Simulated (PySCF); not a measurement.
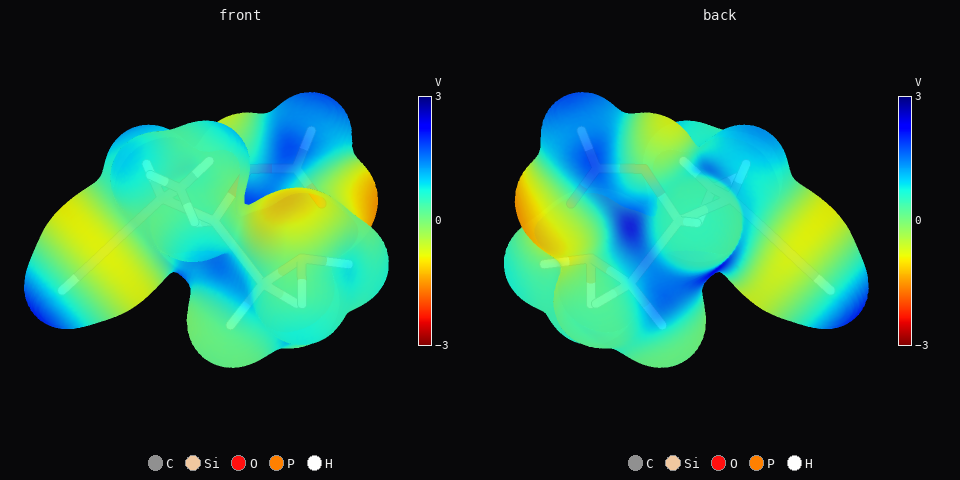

C5H11O2PSi2. The electrostatic potential painted on the density surface at 0.004 e/bohr³, seen from the front and from behind; the colour scale runs from red (negative) to blue (positive).

Geometry: GFN2-xTB.

All numbers below come from PySCF 2.14.0, PBE0/pcSseg-1, SCF density, gas phase, non-relativistic.

```yaml
atoms:
  - { symbol: C, position_ang: [-3.0298, -1.6335, -1.3512] }
  - { symbol: C, position_ang: [-2.4697, -0.8105, -0.6867] }
  - { symbol: C, position_ang: [-1.7771, 0.1572, 0.1310] }
  - { symbol: C, position_ang: [-1.3346, -0.4837, 1.4521] }
  - { symbol: Si, position_ang: [-0.2846, 0.8714, -0.8479] }
  - { symbol: O, position_ang: [0.1525, 2.1769, 0.1559] }
  - { symbol: C, position_ang: [1.3698, 2.4119, 0.5274] }
  - { symbol: O, position_ang: [2.3423, 1.7902, 0.1934] }
  - { symbol: Si, position_ang: [1.5512, -0.5238, -1.0887] }
  - { symbol: P, position_ang: [2.3976, -1.0146, 0.9351] }
  - { symbol: H, position_ang: [-3.5348, -2.3470, -1.9303] }
  - { symbol: H, position_ang: [-2.4821, 0.9673, 0.3544] }
  - { symbol: H, position_ang: [-0.6555, -1.3161, 1.2683] }
  - { symbol: H, position_ang: [-2.1961, -0.8604, 2.0017] }
  - { symbol: H, position_ang: [-0.8219, 0.2477, 2.0745] }
  - { symbol: H, position_ang: [-0.7888, 1.6292, -1.9976] }
  - { symbol: H, position_ang: [1.4318, 3.2786, 1.2094] }
  - { symbol: H, position_ang: [1.0944, -1.7916, -1.6931] }
  - { symbol: H, position_ang: [2.5542, 0.0187, -2.0102] }
  - { symbol: H, position_ang: [3.6401, -0.4650, 0.7101] }
  - { symbol: H, position_ang: [2.8321, -2.2860, 0.5918] }
```

### Describe the electrostatic potential map.

The most negative region (about −1.5 V, or −35 kcal/mol for a unit charge) lies over O8, the most positive (about +2.1 V, or +48 kcal/mol for a unit charge) over Si5 and H11. O8 is a likely acceptor of a hydrogen bond.

The PBE0/pcSseg-1 NMR shielding run behind this (21 atoms in its input) took 2.3 min of wall time on one thread of Arm Neoverse N1, with a peak memory of 1.1 GiB. The host was shared with other jobs, which can slow a run.
